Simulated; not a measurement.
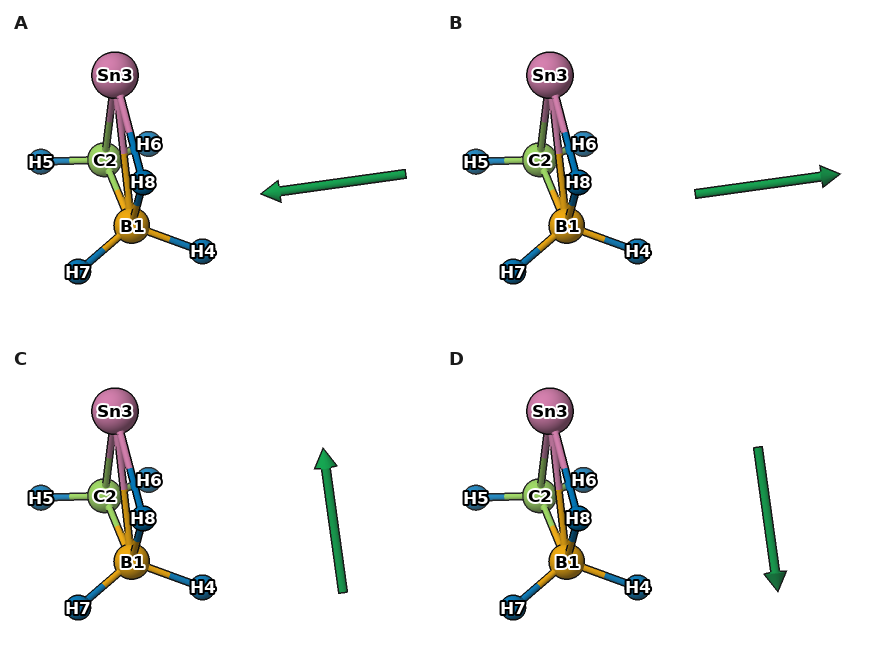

The same molecule four times, each with an arrow. The geometry was computed by an optimisation with PBE0-D4/def2-TZVP. No frequency run is at hand to confirm it as a minimum. Level of theory: RKS PBE0-D4/def2-TZVP, core potentials on Sn.

### Which arrow points along the dipole moment, from the negative to the positive end?

C. The dipole moment is 3.52 D; it points from the side of H4, H7 to the side of Sn3 (the outermost atoms at the two ends).

The PBE0-D4/def2-TZVP run behind this (8 atoms in its input) took 42 s of wall time on 2 threads of Arm Neoverse V1. The host was shared, and the program was a development build.
